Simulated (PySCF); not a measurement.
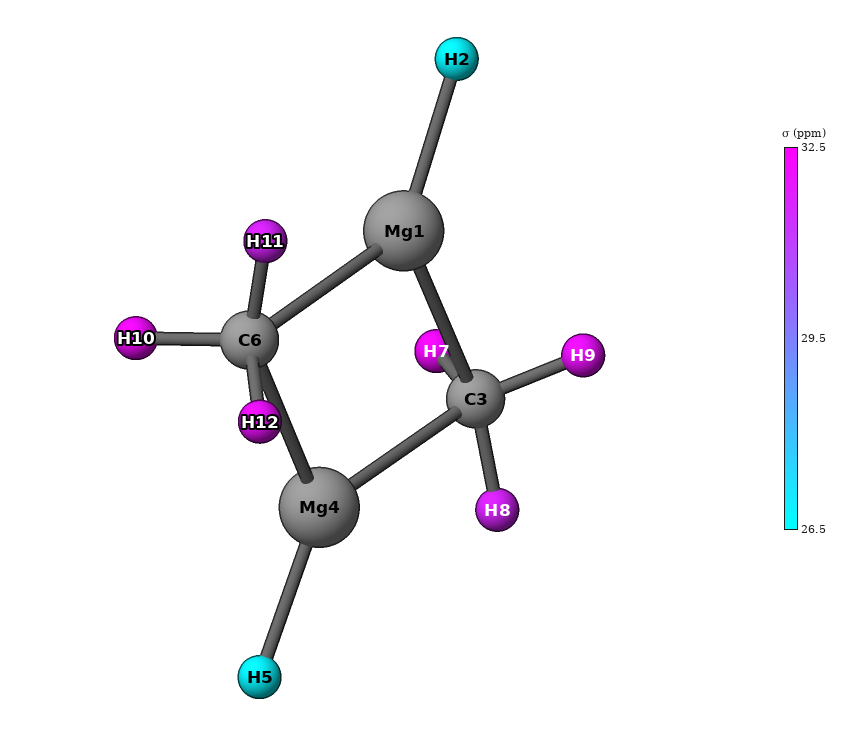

Atoms are coloured by their isotropic NMR shieldings (H only, the others grey). The geometry was computed by an optimisation with PBE0-D3(BJ)/def2-SVP. No frequency run is at hand to confirm it as a minimum. Level of theory: GIAO KT2/pcSseg-1 NMR shielding, non-relativistic, gas phase (PySCF 2.14.0).

List the isotropic NMR shieldings of the H atoms.

| atom | σ (ppm) |
| --- | --- |
| H2 | 26.72 |
| H5 | 26.72 |
| H7 | 32.24 |
| H8 | 31.63 |
| H9 | 32.08 |
| H10 | 32.24 |
| H11 | 31.63 |
| H12 | 32.08 |

Run time: the KT2/pcSseg-1 NMR shielding run behind this (12 atoms in its input) needed 8.9 s of wall time on one thread (processor not recorded).
